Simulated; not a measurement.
# The band structure of honeycomb AlP monolayer

Honeycomb AlP monolayer, a = 3.927 Å in the plane. The bands below were calculated with the PBE functional (a plane-wave cutoff of 420 eV and 12 × 12 × 1 k-points). Zero is the top of the valence band.

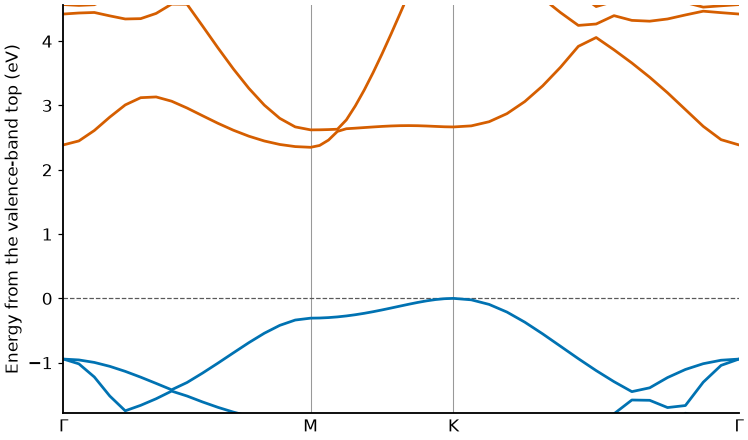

## Exercises

1. Where on the path does the valence band peak?
2. Where does the lowest empty state lie?
3. Is the gap on this path direct, and how large is it?

## Answers

1. At K.
2. At M.
3. Indirect, 2.35 eV; the smallest vertical gap is 2.66 eV.

Gaps from PBE tend to fall short of measured ones, often by a third or more.

Measured cost: 5.3 s on 2 threads of Arm Neoverse V2, shared host (SCF, bands and DOS, PBE-D3(BJ), AlP, 2 atoms, k-mesh 12×12×1, cutoff 420 eV).
